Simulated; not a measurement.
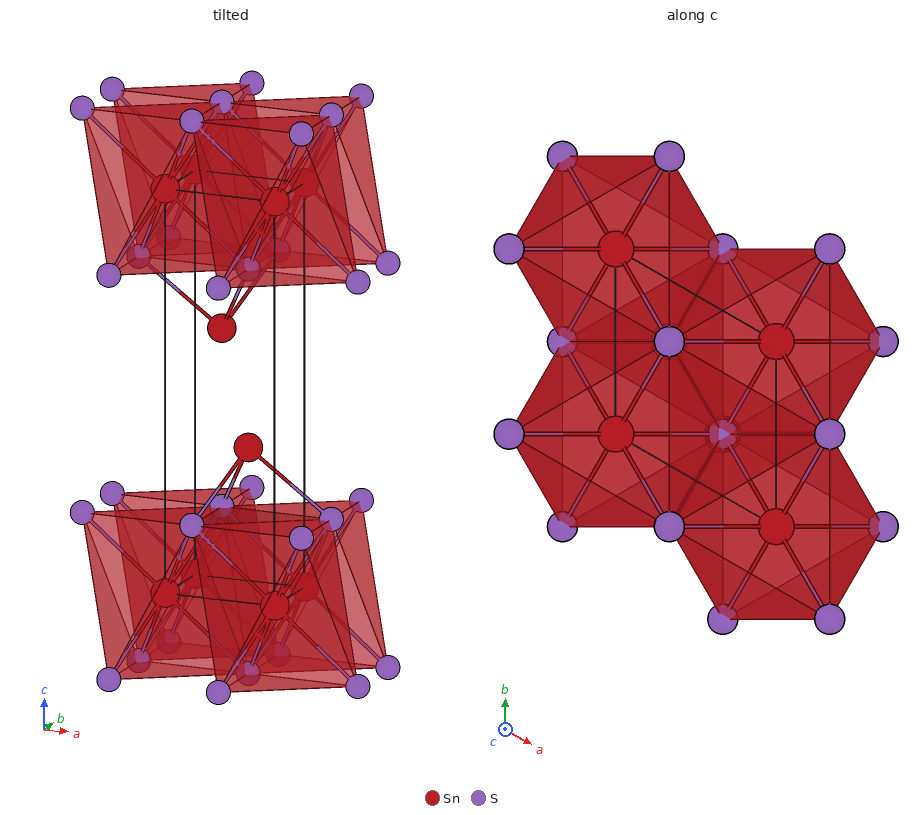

A polyhedral rendering, viewed slightly off an axis and along the c axis. The wireframe shows the conventional unit cell. Some neighbours outside the box are added. Cell: a = 3.738 Å, b = 3.738 Å, c = 10.379 Å, α = 90.00°, β = 90.00°, γ = 120.00°.

- Its composition is Sn3S2.
- The lattice is primitive hexagonal and the space group P-3m1 (No. 164).
- Atoms per cell: 5 (3 Sn, 2 S).
- S is coordinated by six Sn in a distorted octahedral arrangement at about 2.8 to 2.9 Å. Sn takes two kinds of site: 1a with six S in a distorted octahedral arrangement at about 2.9 Å; 2d with three S in a trigonal pyramidal arrangement at about 2.8 Å.
- The contacts within bonding distance build Sn3S2 layers parallel to (001).

The model was built from a textbook structure type filled with these elements (whether it is the usual form wasn't checked). This is the structure after a relaxation with the program, DFT PBE, scalar-relativistic, plane waves, PAW.

Run time: the PBE cell relaxation behind this (5 atoms in its input) needed 2.9 min (wall time) on one thread of Intel Xeon Platinum 8259CL (Skylake/Cascade Lake), with a peak memory of 0.58 GiB. The host was shared, and the program was a development build.
